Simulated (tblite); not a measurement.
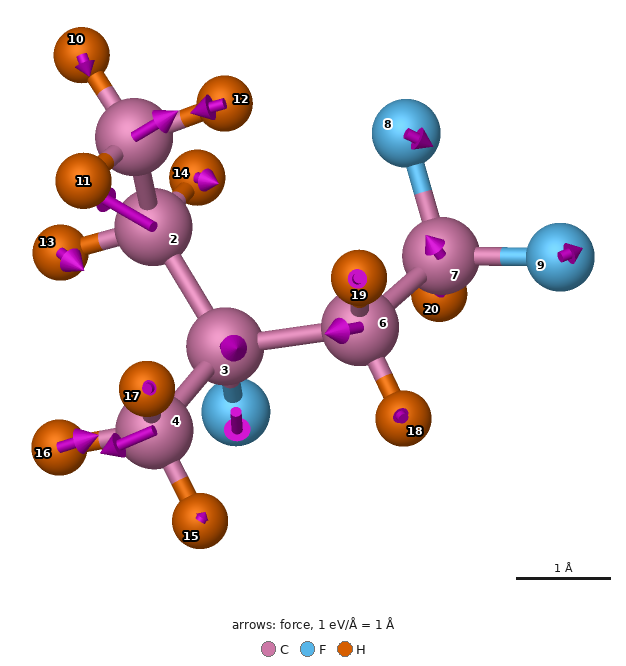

Starting geometry of C$_{6}$H$_{11}$F$_{3}$ with the computed forces as purple arrows. Style: ball-and-stick. Shown at a tilt.

These are results of tblite, GFN2-xTB geometry optimisation, gas phase, not measurements. 

### What follows when this structure is relaxed?

It isn't relaxed: the largest force vector, on a C atom, is 0.99 eV/Å. The final displacements have little in common with the starting forces (cosine between the two patterns 0.20). The largest moves after the best rigid fit, 0.18 Å, are those of F atoms. Largest moves by element: F 0.18 Å, H 0.14 Å, C 0.05 Å. Near-neighbour distances that change, for instance: C–F 1.377 → 1.403 Å, C–H 1.106 → 1.092 Å, C–C 1.509 → 1.521 Å, C–C 1.523 → 1.533 Å. Among the angles between lasting bonds that change: H–C–H 103.0° → 107.3°. Over 45 geometry steps the energy falls by 6.81 kJ/mol. Cost: 0.18 s on 1 thread of AMD EPYC 9R45 96-Core Processor, on a shared host.
